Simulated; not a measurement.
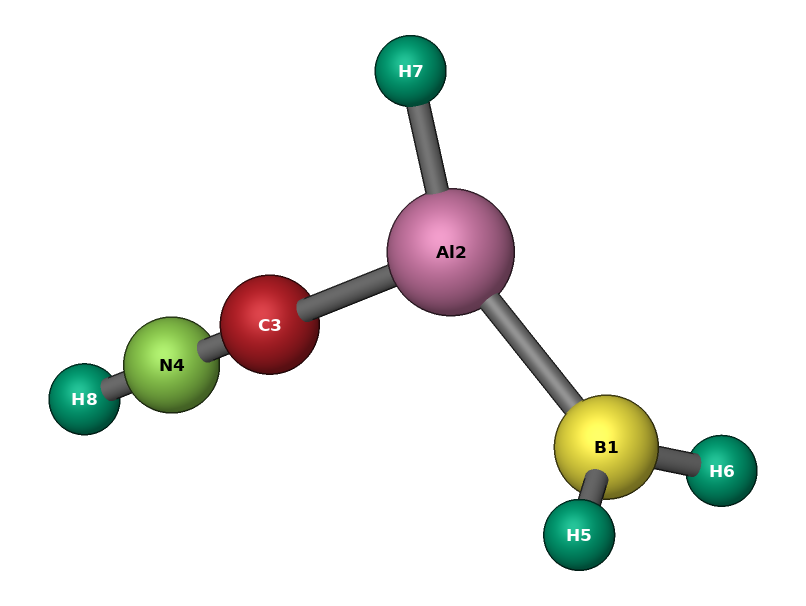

The questions are on Mulliken charges. State: charge +1, singlet. The geometry was computed by an optimisation with PBE0-D4/def2-TZVP. No frequency run is at hand to confirm it as a minimum. Level of theory: RKS PBE0-D4/def2-TZVP.

Give the Mulliken charges atom by atom.

```csv
atom,value (e)
B1,−0.09
Al2,0.50
C3,−0.02
N4,0.03
H5,0.10
H6,0.10
H7,0.00
H8,0.38
```

Mulliken values depend strongly on the basis set and can even reverse the polarity of a bond.

Run time: the PBE0-D4/def2-TZVP run behind this (8 atoms in its input) took 16 s (wall time) on 2 threads of Arm Neoverse V2. The host was shared, and the program was a development build.
